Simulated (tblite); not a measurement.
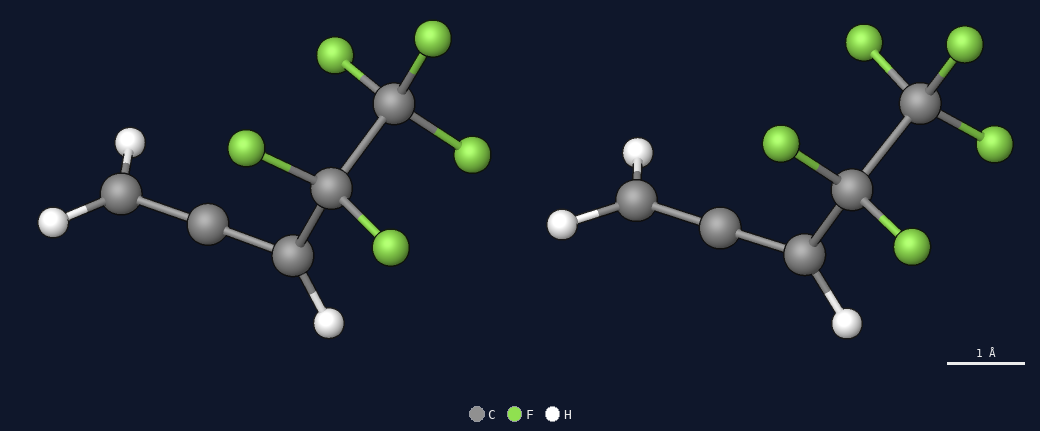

Two geometries of C₅H₃F₅, drawn at one scale. One is the start of a relaxation, the other its converged end. A ball-and-stick model, seen from a free direction.

Computed with tblite, GFN2-xTB geometry optimisation, gas phase. 

Question: Which one is relaxed?

Answer: The right one is the relaxed one. An F atom moves most after the best rigid fit: 0.28 Å. Largest moves by element: F 0.28 Å, H 0.25 Å, C 0.13 Å. Near-neighbour distances that change, for instance: C–F 1.391 → 1.336 Å, C–F 1.376 → 1.329 Å, C–F 1.384 → 1.354 Å, C–C 1.318 → 1.288 Å. Bond angles that change, for instance: H–C–H 129.4° → 117.0°, C–C–H 126.5° → 114.7°, C–C–C 114.5° → 122.1°. After 61 geometry steps the energy has fallen by 0.617 eV.
